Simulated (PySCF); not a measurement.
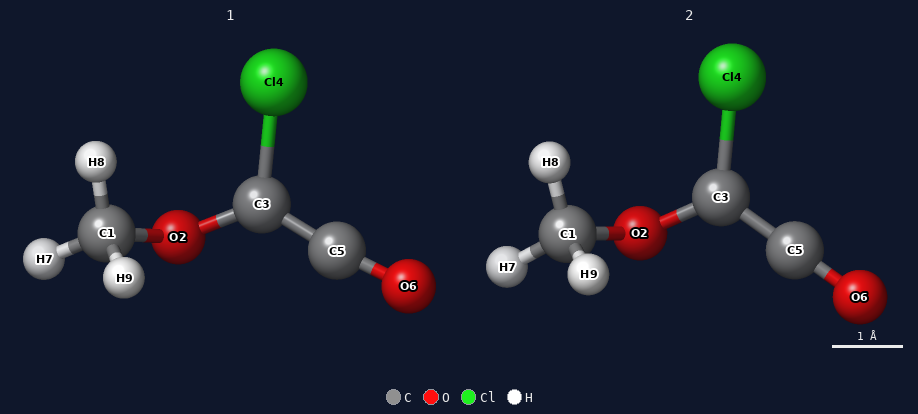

Two geometries of C$_{3}$H$_{3}$ClO$_{2}$, drawn at one scale. One is the start of a relaxation, the other its converged end. The picture is a ball-and-stick view, seen face on.

All numbers below come from PBE0-D3(BJ)/def2-SVP geometry optimisation, gas phase in PySCF. 

Which one is relaxed?

Answer. Structure 2 is the relaxed one. The start comes from GFN2-xTB. O6 moves most after the best rigid fit: 0.19 Å. Largest moves by element: O 0.19 Å, H 0.13 Å, C 0.12 Å, Cl 0.07 Å. Near-neighbour distances that change, for instance: C3–Cl4 1.782 → 1.743 Å, C3–C5 1.305 → 1.326 Å, C1–H7 1.087 → 1.097 Å, C1–O2 1.426 → 1.418 Å. Bond angles that change, for instance: O2–C3–C5 129.0° → 122.0°, Cl4–C3–C5 112.1° → 117.9°, C3–C5–O6 172.7° → 178.2°. Over 9 geometry steps the energy falls by 1.67 kcal/mol. The run took 33 s on 1 thread of Arm Neoverse V2 (shared host).
